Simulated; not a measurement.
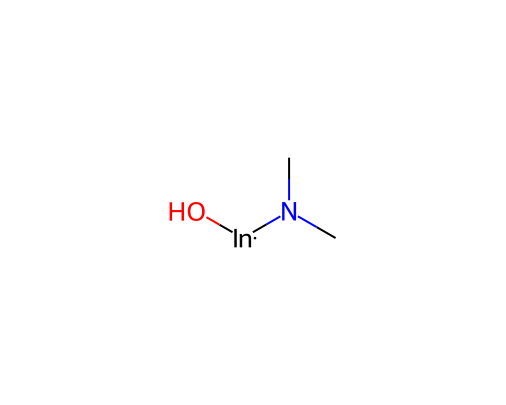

2D structure. The species is neutral and a spin doublet.

Question: Give its SMILES.

Answer: C[N](C)[In][OH]

Question: What is the molecular formula?

Answer: C2H7InNO.

More results for the same structure follow; atom numbers are the same in all pictures, views and colours differ. The geometry was computed by an optimisation with PBE0-D4/def2-TZVP.

### Shape

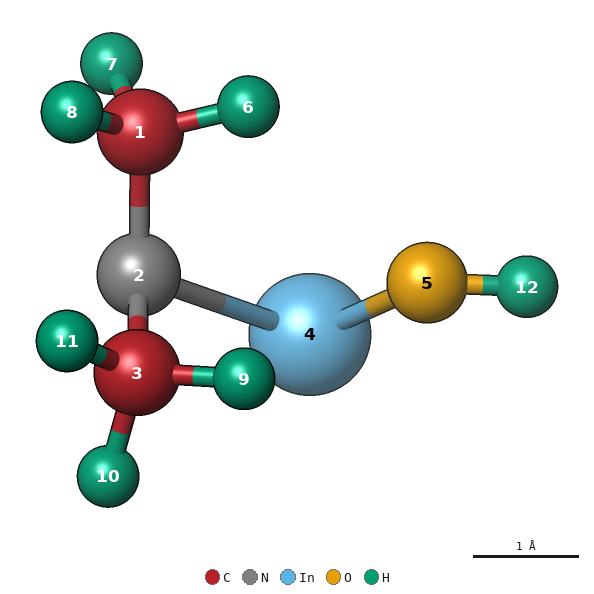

What are the angles N2–C1–H6, N2–C1–H8, C1–N2–C3, C1–N2–In4, N2–C3–H9, N2–C1–H7, N2–C3–H11, N2–In4–O5, In4–O5–H12?

| angle | degrees |
| --- | --- |
| N2–C1–H6 | 107.3 |
| N2–C1–H8 | 112.9 |
| C1–N2–C3 | 114.2 |
| C1–N2–In4 | 114.9 |
| N2–C3–H9 | 107.5 |
| N2–C1–H7 | 110.5 |
| N2–C3–H11 | 112.8 |
| N2–In4–O5 | 72.1 |
| In4–O5–H12 | 116.3 |

### Vibrations

Harmonic vibrations computed with UKS PBE0-D4/def2-TZVP, core potentials on In at a stationary point of the same level.

Question: List the wavenumbers.

Answer: 30 modes: 38, 104, 131, 142, 147, 166, 239, 304, 454, 481, 613, 930, 969, 1021, 1076, 1221, 1232, 1375, 1393, 1451, 1470, 1471, 1498, 2982, 2987, 3050, 3054, 3112, 3113, 3888 cm⁻¹.

### Charges

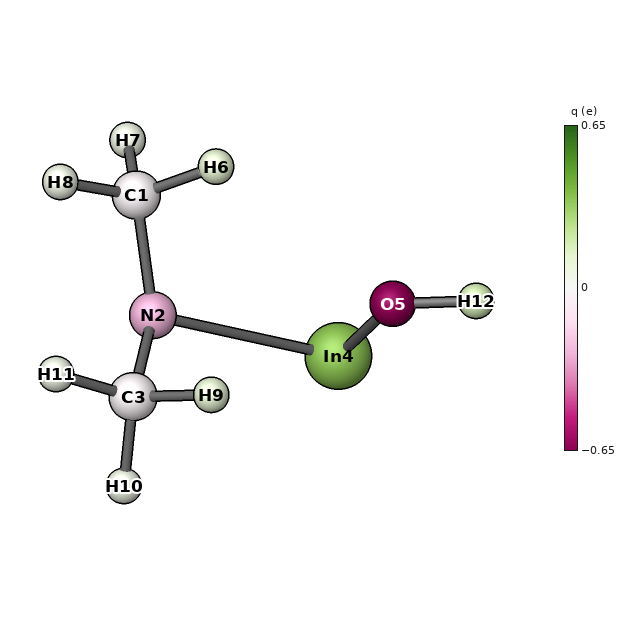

Atoms are coloured by their Mulliken charges. Level of theory: UKS r2SCAN-D4/def2-TZVPP, core potentials on In.

Question: Which atom carries the highest charge (most positive or least negative)?

Answer: In4 (0.35 e).

Question: And the lowest?

Answer: O5 (−0.64 e).

List the Mulliken charges.

```csv
atom,value (e)
C1,−0.03
N2,−0.26
C3,−0.03
In4,0.35
O5,−0.64
H6,0.11
H7,0.06
H8,0.05
H9,0.11
H10,0.06
H11,0.05
H12,0.17
```

### Dipole moment

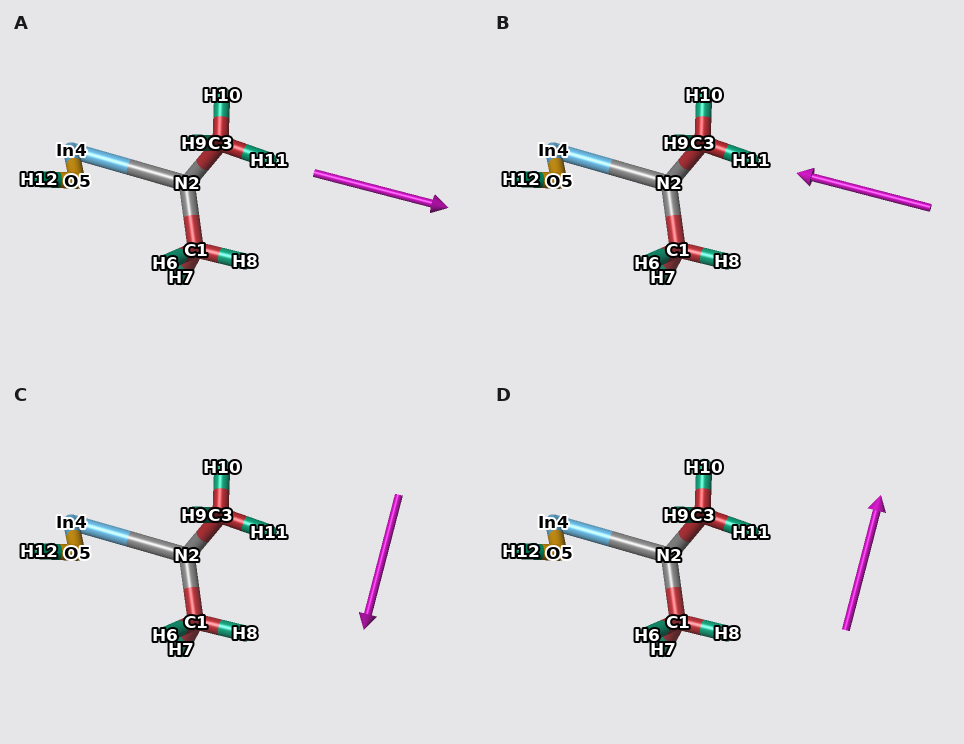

The same molecule four times, each with an arrow. Method: UKS r2SCAN-D4/def2-TZVPP, core potentials on In.

Question: Which arrow points along the dipole moment, from the negative to the positive end?

Answer: A. The dipole moment is 1.87 D; it points from the side of H12 to the side of H8, H11 (the outermost atoms at the two ends).

Mulliken values depend strongly on the basis set and can even reverse the polarity of a bond.

Wall-clock times with 12 atoms in the input: r2SCAN-D4/def2-TZVPP single point, 13 s; PBE0-D4/def2-TZVP relaxation, 58 s; PBE0-D4/def2-TZVP vibrational analysis, 1.9 min. They ran on one NVIDIA H100 GPU, with 2 threads of AMD EPYC 7R13. Launch command: `dft run in.yaml --threads 2 --pin off --events-out ev --progress --plain --max-ram 32768MiB --backend cuda --devices 0, --max-vram 18GiB`. This isn't a like-for-like benchmark. The hosts and some GPUs were shared, so the times are rough. The program was a development build.
